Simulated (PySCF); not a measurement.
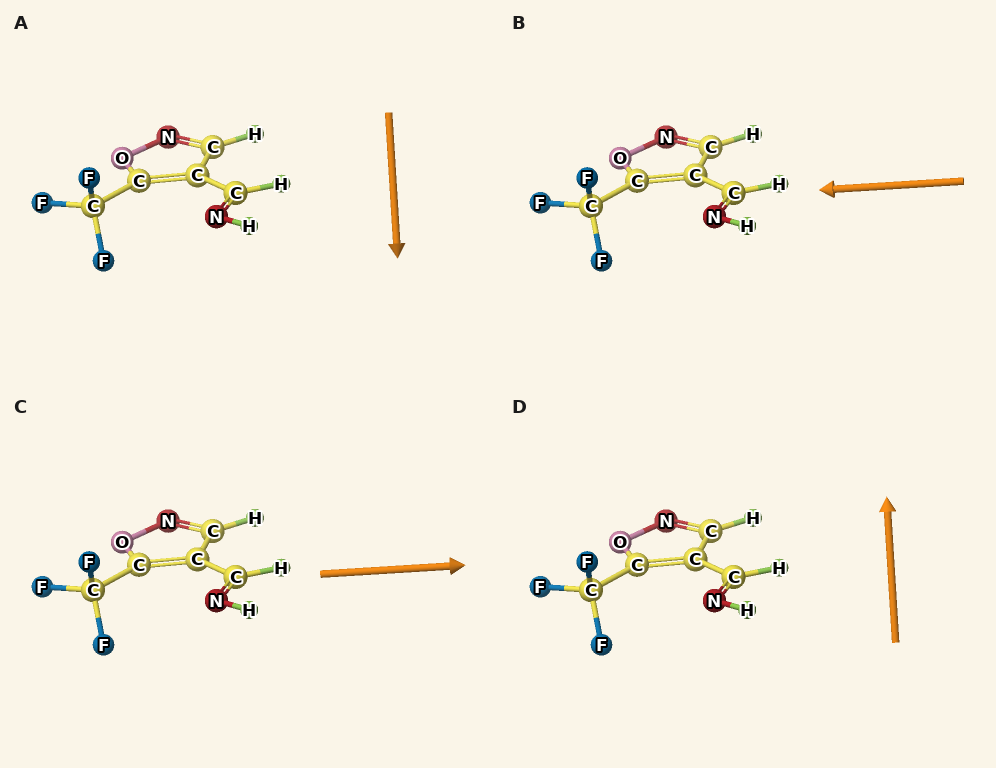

The same molecule four times, each with an arrow. The geometry was computed by an optimisation with PBE0-D3(BJ)/def2-SVP. No frequency run is at hand to confirm it as a minimum. Method: PBE0/pcSseg-1 in dichloromethane (IEF-PCM) (PySCF 2.14.0).

> Which arrow points along the dipole moment, from the negative to the positive end?

C. The dipole moment is 5.32 D.

Cost: the PBE0/pcSseg-1 NMR shielding run behind this (14 atoms in its input) needed 30 s of wall time on one thread (processor not recorded).
